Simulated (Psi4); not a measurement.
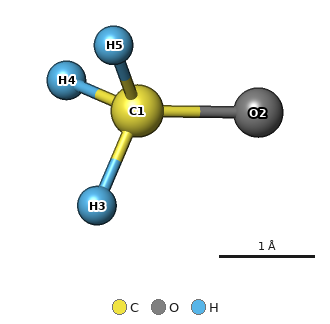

*The structure as given in the input (ball-and-stick view, seen at a tilt; atoms are numbered from 1 in the order of the input).*

**CH₃O (charge −1): excited-state calculation (part 1 of 2)**

System: CH₃O, charge −1.
Method: EOM-CC2/6-311+G**, RHF (Psi4 1.11).

The geometry comes from this level: PBE0-D4/def2-TZVPD (4 decimals).

Input file (ch3o.py)
```python
import psi4
from rdkit import Chem

psi4.set_memory('1600 MB')
psi4.set_num_threads(1)
psi4.set_output_file('ch3o.out', False)

rd = Chem.SDMolSupplier('ch3o.sdf', removeHs=False, sanitize=False)[0]
xyz = rd.GetConformer().GetPositions()
atoms = '\n'.join(f'{a.GetSymbol()} {x:.4f} {y:.4f} {z:.4f}' for a, (x, y, z) in zip(rd.GetAtoms(), xyz))
mol = psi4.geometry('-1 1\n' + atoms + '\nsymmetry c1\nno_reorient\nno_com')

psi4.set_options({
    'basis': '6-311+G**',
    'reference': 'rhf',
    'scf_type': 'pk',
    'freeze_core': True,
    'roots_per_irrep': [2],
    'e_convergence': 1e-05,
})

energy_value, wavefunction = psi4.energy('eom-cc2', molecule=mol, return_wfn=True)
print('E =', round(energy_value, 9))
```

File ch3o.sdf
```

     RDKit          3D

  5  4  0  0  0  0  0  0  0  0999 V2000
    0.0236   -0.0190   -0.0058 C   0  0  0  0  0  0  0  0  0  0  0  0
    1.0390   -0.8382   -0.2549 O   0  0  0  0  0  0  0  0  0  0  0  0
   -1.0139   -0.4758   -0.0980 H   0  0  0  0  0  0  0  0  0  0  0  0
   -0.0493    0.8960   -0.6772 H   0  0  0  0  0  0  0  0  0  0  0  0
    0.0006    0.4370    1.0358 H   0  0  0  0  0  0  0  0  0  0  0  0
  2  1  1  0
  3  1  1  0
  4  1  1  0
  5  1  1  0
M  CHG  1   2  -1
M  END
$$$$
```

Run as:
```bash
python ch3o.py
```

Log
```
Psi4 1.11 release

   => Loading Basis Set <=

    Name: 6-311+G**
    Role: ORBITAL
    Keyword: BASIS

         ---------------------------------------------------------
                                   SCF
                              RHF Reference
                        1 Threads,   1525 MiB Core
         ---------------------------------------------------------

  ==> Geometry <==

    Molecular point group: c1
    Full point group: C1

    Geometry (in Angstrom), charge = -1, multiplicity = 1:

       Center              X                  Y                   Z               Mass
    ------------   -----------------  -----------------  -----------------  -----------------
         C            0.023600000000    -0.019000000000    -0.005800000000    12.000000000000
         O            1.039000000000    -0.838200000000    -0.254900000000    15.994914619570
         H           -1.013900000000    -0.475800000000    -0.098000000000     1.007825032230
         H           -0.049300000000     0.896000000000    -0.677200000000     1.007825032230
         H            0.000600000000     0.437000000000     1.035800000000     1.007825032230

  Running in c1 symmetry.

  Rotational constants: A =      5.31389  B =      0.53028  C =      0.53027 [cm^-1]
  Rotational constants: A = 159306.43338  B =  15897.28631  C =  15897.17620 [MHz]
  Nuclear repulsion =   34.468965140594925

  Charge       = -1
  Multiplicity = 1
  Electrons    = 18
  Nalpha       = 9
  Nbeta        = 9

  ==> Algorithm <==

  SCF Algorithm Type is PK.
  DIIS enabled.
  MOM disabled.
  Fractional occupation disabled.
  Guess Type is SAD.
  Energy threshold   = 1.00e-05
  Density threshold  = 1.00e-08
  Integral threshold = 1.00e-12

  ==> Primary Basis <==

  Basis Set: 6-311+G**
    Blend: 6-311+G**
    Number of shells: 32
    Number of basis functions: 62
    Number of Cartesian functions: 64
    Spherical Harmonics?: true
    Max angular momentum: 2

  ==> Integral Setup <==

  Using in-core PK algorithm.
   Calculation information:
      Number of atoms:                   5
      Number of AO shells:              32
      Number of primitives:             56
      Number of atomic orbitals:        64
      Number of basis functions:        62

      Integral cutoff                 1.00e-12
      Number of threads:                 1

  Performing in-core PK
  Using 3816162 doubles for integral storage.
  We computed 139599 shell quartets total.
  Whereas there are 139656 unique shell quartets.

  ==> DiskJK: Disk-Based J/K Matrices <==

    J tasked:                  Yes
    K tasked:                  Yes
    wK tasked:                  No
    Memory [MiB]:             1144
    Schwarz Cutoff:          1E-12

  Minimum eigenvalue in the overlap matrix is 4.5223834356E-03.
  Reciprocal condition number of the overlap matrix is 6.5329945543E-04.
    Using symmetric orthogonalization.

  ==> Pre-Iterations <==

  SCF Guess: Superposition of Atomic Densities via on-the-fly atomic UHF (no occupation information).

   -------------------------
    Irrep   Nso     Nmo
   -------------------------
     A         62      62
   -------------------------
    Total      62      62
   -------------------------

  ==> Iterations <==

                        Total Energy        Delta E     RMS |[F,P]|

   @RHF iter SAD:  -113.62362407389338   -1.13624e+02   0.00000e+00
   @RHF iter   1:  -114.25134502130382   -6.27721e-01   1.00872e-02 ADIIS/DIIS
   @RHF iter   2:  -114.32752698067011   -7.61820e-02   8.83704e-03 ADIIS/DIIS
   @RHF iter   3:  -114.44159426706014   -1.14067e-01   7.96088e-04 ADIIS/DIIS
   @RHF iter   4:  -114.44304174790601   -1.44748e-03   2.59583e-04 ADIIS/DIIS
   @RHF iter   5:  -114.44323535327112   -1.93605e-04   6.07923e-05 DIIS
   @RHF iter   6:  -114.44324752733340   -1.21741e-05   1.12664e-05 DIIS
   @RHF iter   7:  -114.44324805824243   -5.30909e-07   2.41565e-06 DIIS
   @RHF iter   8:  -114.44324808746138   -2.92190e-08   5.66142e-07 DIIS
   @RHF iter   9:  -114.44324808941349   -1.95210e-09   1.21666e-07 DIIS
   @RHF iter  10:  -114.44324808949031   -7.68239e-11   1.43357e-08 DIIS
   @RHF iter  11:  -114.44324808949153   -1.22213e-12   2.10848e-09 DIIS
  Energy and wave function converged.

  ==> Post-Iterations <==

    Orbital Energies [Eh]
    ---------------------

    Doubly Occupied:

       1A    -20.197384     2A    -11.036527     3A     -1.000503
       4A     -0.621759     5A     -0.338085     6A     -0.338070
       7A     -0.279831     8A     -0.102717     9A     -0.102712

    Virtual:

      10A      0.223172    11A      0.258990    12A      0.258991
      13A      0.268315    14A      0.471549    15A      0.476887
      16A      0.476895    17A      0.501384    18A      0.524898
      19A      0.524900    20A      0.613331    21A      0.700979
      22A      0.785274    23A      0.785280    24A      1.014816
      25A      1.015341    26A      1.015368    27A      1.113139
      28A      1.305060    29A      1.503488    30A      1.503495
      31A      1.573639    32A      1.662881    33A      1.662885
      34A      1.957985    35A      2.039440    36A      2.039470
      37A      2.039571    38A      2.137195    39A      2.137222
      40A      2.202159    41A      2.599318    42A      2.599357
      43A      2.696144    44A      2.899472    45A      2.984417
      46A      2.984509    47A      3.055173    48A      3.055205
      49A      3.331080    50A      3.577605    51A      3.577613
      52A      3.870227    53A      3.992134    54A      3.992198
      55A      4.328384    56A      4.328416    57A      4.764903
      58A      5.915724    59A      5.915725    60A      6.505563
      61A     25.241947    62A     51.935067

    Final Occupation by Irrep:
              A
    DOCC [     9 ]
    NA   [     9 ]
    NB   [     9 ]

  @RHF Final Energy:  -114.44324808949153

   => Energetics <=

    Nuclear Repulsion Energy =             34.4689651405949249
    One-Electron Energy =                -229.7892494166308950
    Two-Electron Energy =                  80.8770361865444443
    Total Energy =                       -114.4432480894915329

Computation Completed

Properties will be evaluated at   0.000000,   0.000000,   0.000000 [a0]

Properties computed using the SCF density matrix

 Multipole Moments:

 ------------------------------------------------------------------------------------
     Multipole            Electronic (a.u.)      Nuclear  (a.u.)        Total (a.u.)
 ------------------------------------------------------------------------------------

 L = 1.  Multiply by 2.5417464519 to convert [e a0] to [Debye]
 Dipole X            :        -15.6498055           13.9669658           -1.6828397
 Dipole Y            :         12.6250719          -11.2673031            1.3577688
 Dipole Z            :          3.8396953           -3.4268294            0.4128660
 Magnitude           :                                                    2.2013505

 ------------------------------------------------------------------------------------

	total time  =          0 seconds =       0.00 minutes
 MINTS: Wrapper to libmints.

   Calculation information:
      Number of threads:                 1
      Number of atoms:                   5
      Number of AO shells:              32
      Number of SO shells:              32
      Number of primitives:             56
      Number of atomic orbitals:        64
      Number of basis functions:        62

      Number of irreps:                  1
      Integral cutoff                 1.00e-12
      Number of functions per irrep: [  62 ]

 OEINTS: Overlap, kinetic, potential, dipole, and quadrupole integrals
         stored in file 35.

      Computing two-electron integrals...done
      Computed 1852107 non-zero two-electron integrals.
        Stored in file 33.

	Wfn Parameters:
	--------------------
	Wavefunction         = CC2
	Number of irreps     = 1
	Number of MOs        = 62
	Number of active MOs = 60
	AO-Basis             = NONE
	Semicanonical        = false
	Reference            = RHF
	Print Level          = 1

	IRREP	# MOs	# FZDC	# DOCC	# SOCC	# VIRT	# FZVR
	-----	-----	------	------	------	------	------
	 A	   62	    2	    7	    0	    53	    0
	Transforming integrals...
	IWL integrals will be deleted.
	(OO|OO)...
	Presorting SO-basis two-electron integrals.
	Sorting File: SO Ints (nn|nn) nbuckets = 1
	Constructing frozen core operators
	Starting first half-transformation.
	Sorting half-transformed integrals.
	First half integral transformation complete.
	Starting second half-transformation.
	Two-electron integral transformation complete.
	(OO|OV)...
	Starting second half-transformation.
	Two-electron integral transformation complete.
	(OO|VV)...
	Starting second half-transformation.
	Two-electron integral transformation complete.
	(OV|OO)...
	Starting first half-transformation.
	Sorting half-transformed integrals.
	First half integral transformation complete.
	Starting second half-transformation.
	Two-electron integral transformation complete.
	(OV|OV)...
	Starting second half-transformation.
	Two-electron integral transformation complete.
	(OV|VV)...
	Starting second half-transformation.
	Two-electron integral transformation complete.
	(VV|OO)...
	Starting first half-transformation.
	Sorting half-transformed integrals.
	First half integral transformation complete.
	Starting second half-transformation.
	Two-electron integral transformation complete.
	(VV|OV)...
	Starting second half-transformation.
	Two-electron integral transformation complete.
	(VV|VV)...
	Starting second half-transformation.
	Two-electron integral transformation complete.
	Frozen core energy     =   -105.33507279399213

	Size of irrep 0 of <ab|cd> integrals:      7.890 (MW) /     63.124 (MB)
	Total:                                     7.890 (MW) /     63.124 (MB)

	Size of irrep 0 of <ia|bc> integrals:      1.042 (MW) /      8.337 (MB)
	Total:                                     1.042 (MW) /      8.337 (MB)

	Size of irrep 0 of tijab amplitudes:       0.138 (MW) /      1.101 (MB)
	Total:                                     0.138 (MW) /      1.101 (MB)

	Nuclear Rep. energy          =     34.46896514059492
	SCF energy                   =   -114.44324808949153
	One-electron energy          =    -81.58692660191605
	Two-electron energy          =     38.00978616582162
	Reference energy             =   -114.44324808949162

	total time  =          1 seconds =       0.02 minutes
            **************************
            *                        *
            *        CCENERGY        *
            *                        *
            **************************

    Nuclear Rep. energy (wfn)     =   34.468965140594925
    SCF energy          (wfn)     = -114.443248089491533
    Reference energy    (file100) = -114.443248089491618

    Input parameters:
    -----------------
    Wave function   =     CC2
    Reference wfn   =     RHF
    Brueckner       =     No
    Memory (Mbytes) =     1600.0
    Maxiter         =     50
    R_Convergence   =     1.0e-07
    E_Convergence   =     1.0e-05
    Restart         =     Yes
    DIIS            =     Yes
    AO Basis        =     NONE
    ABCD            =     NEW
    Cache Level     =     2
    Cache Type      =     LOW
    Print Level     =     1
    Num. of threads =     1
    # Amps to Print =     10
    Print MP2 Amps? =     No
    Analyze T2 Amps =     No
    Print Pair Ener =     No
    Local CC        =     No
    SCS-MP2         =     False
    SCSN-MP2        =     False
    SCS-CCSD        =     False
```

Time and hardware: the Psi4 run behind this (5 atoms in its input) took 6.9 s of wall time on one thread of Intel Xeon Platinum 8581C (Emerald Rapids). The host was shared with other jobs.
